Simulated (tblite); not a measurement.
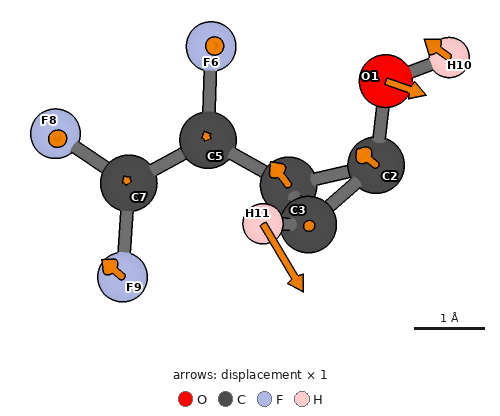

This is a relaxation of C5H2F3O (multiplicity 2). The starting structure is drawn; orange arrows show the displacements, at their true length. The two geometries are superimposed by the best rigid fit.

The picture is a ball-and-stick view, seen at a tilt.

Method: GFN2-xTB geometry optimisation, gas phase in tblite 0.8.0. 

> Describe the change and its energy.

An H atom moves most after the best rigid fit: 1.18 Å. Largest moves by element: H 1.18 Å, O 0.64 Å, C 0.62 Å, F 0.55 Å. Among the contacts that change: C–C 1.327 → 1.463 Å, C–C 1.422 → 1.337 Å, C–O 1.355 → 1.301 Å, C–C 1.402 → 1.357 Å. Among the angles between lasting bonds that change: O–C–C 115.8° → 149.5°, O–C–C 117.0° → 146.7°, C–C–C 130.4° → 153.9°. The energy falls by 48.7 kcal/mol in 78 geometry steps. Cost: 0.4 s on 1 thread of Arm Neoverse V1, with other jobs on the host.
